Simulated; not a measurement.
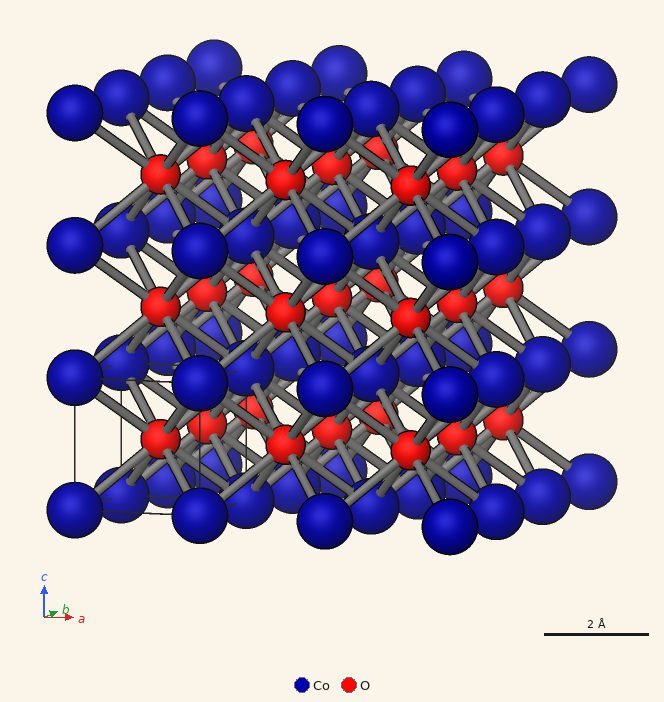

Fig. 1: The input geometry (ball-and-stick view of the cell of the calculation, repeated 3 × 3 × 3, seen slightly off an axis).

## CoO: single-point calculation (part 1 of 3)

- system: CoO (Pm-3m, 2 atoms in the cell)
- method: DFT PBE+U+J, scalar-relativistic, plane waves, PAW, U = 4 eV, J = 0.7 eV on Co atom 1 d, spin-polarised

The structure was built on a prototype by a generator; it need not be a known phase. It belongs to a series of runs on one base structure; here: random orbitals: random, high filling. Figures and captions count atoms from 1; the log counts them from 0 in places.

The input:
```yaml
crystal:
  lattice:
    - [2.57052631, 0.0, 0.0]
    - [0.0, 2.57052631, 0.0]
    - [0.0, 0.0, 2.57052631]
  atoms:
    - { symbol: Co, position: [0.0, 0.0, 0.0], spin: 3.0 }
    - { symbol: O, position: [0.5, 0.5, 0.5] }
basis:
  ecutwfc: 420
  ecutrho_ratio: 4
kpoints:
  mp_grid: { grid: [7, 7, 7] }
hamiltonian:
  xc: pbe
  hubbard:
    sites:
      - { site: 0, l: d, u: 4.0, j: 0.7, starting_ns: [{ spin: up, occupation_matrix: s0up }, { spin: down, occupation_matrix: s0down }] }
    occupation_matrices:
      s0up:
        matrix:
          - [0.97, 0.0, 0.0, 0.0, 0.0]
          - [0.0, 0.97, 0.0, 0.0, 0.0]
          - [0.0, 0.0, 0.97, 0.0, 0.0]
          - [0.0, 0.0, 0.0, 0.97, 0.0]
          - [0.0, 0.0, 0.0, 0.0, 0.97]
      s0down:
        matrix:
          - [0.02855, 0.05831, -0.01892, 0.00198, 0.0655]
          - [0.05831, 0.7562, 0.28712, -0.02433, 0.2664]
          - [-0.01892, 0.28712, 0.57316, -0.05086, -0.36625]
          - [0.00198, -0.02433, -0.05086, 0.02468, 0.03528]
          - [0.0655, 0.2664, -0.36625, 0.03528, 0.6174]
    ns_hold: { iters: 5 }
scf:
  occupations: { method: gaussian, width: 0.05 }
  lower_state_search: "off"
  max_iter: 150
output:
  forces: true
  stress: true
  eigenvalues: true
  populations: true
  hubbard: { sites: [{ site: 0, l: d }] }
  write_density: true
  write_potential: true
  elf: true
  volumetric_format: npy
magnetization:
  spin_polarized: true
```

Launch command:
```bash
dft run input.yaml --threads 2 --pin off --max-ram 3072MiB --backend cpu --events-out ev --progress --plain --runs-dir out
```

The program's output:
```
Warning: crystal.symmetry: narrowed to the stabiliser of the occupation matrices — unitary ops 48 → 2; lowered by the specified shell (site 0, l: d); largest admitted image defect 4.4e-16, smallest excluded 1.3e-1 — at a splitting's scale: the group the occupation matrices' own texture admits
Co: projections on atomic orbitals take those of the free atom [Ne] 3s2 3p6 3d7 4s2, of charge +0.00 (hamiltonian.pseudopotentials.projection_atoms); the dataset's partial waves leave at most 1.4e-6 of an orbital's norm unspanned inside its sphere
O: projections on atomic orbitals take those of the free atom [He] 2s2 2p4, of charge +0.00 (hamiltonian.pseudopotentials.projection_atoms); the dataset's partial waves leave at most 1.9e-8 of an orbital's norm unspanned inside its sphere
Engine: dft, aarch64-unknown-linux-gnu
Pseudopotentials: kind: paw
Pseudopotential: Co, paw, valence charge 17, recommended cutoff 420 eV (normal), Co.paw
Pseudopotential: O, paw, valence charge 6, recommended cutoff 420 eV (normal), O.paw
Functional definition: PBE
  parameter kappa = 0.804
  parameter beta = 0.06672455060314922
  exchange = pbe_x(kappa = kappa, mu = beta*pi^2/3)
  correlation = pbe_c(beta = beta)
Crystal: 2 atoms, lattice volume = 16.985 Å³
Basis set: ecut = 420 eV, 341 PW (Γ), exchange–correlation on 36×36×36 points (8 copies of the dense FFT grid, shifted against one another)
Bands: 17, of which v1, the nominal top of the filled ones, is band 12 counted from 1 (11 counted from 0)
Symmetry: 2 space group operations
k-points: 172 of 343
Non-local potential: Co, projectors of the file, l = 0: 3, l = 1: 2, l = 2: 3, l = 3: 1
Non-local potential: O, projectors of the file, l = 0: 2, l = 1: 2, l = 2: 1
PAW form: soft (Blöchl's): semilocal exchange-correlation on the pseudo side does not see the compensation charge
PAW one-centre angular grid: Co, 590 points (default); XC on 64 Gauss nodes
PAW one-centre angular grid: O, 110 points (default); XC on 64 Gauss nodes
Initial density: superposition of atomic densities (chi_scale 0.1, normalization cell, long waves kept (reshape's long-wave potential 0.00 eV rms))
Starting moments: Σ|m| = 3 μB on 1 of 2 sites
Initial wavefunctions: pseudopotential atomic-orbital guess
Functional: x = pbe(κ = 0.804, μ = 0.2195149727645171), c = pbe(β = 0.06672455060314922)
```

Timing: the run behind this (2 atoms in its input) took 38 s of wall time on 2 threads of Arm Neoverse V1, with a peak memory of 0.55 GiB. The host was shared, so the time is rough. The program was a development build.
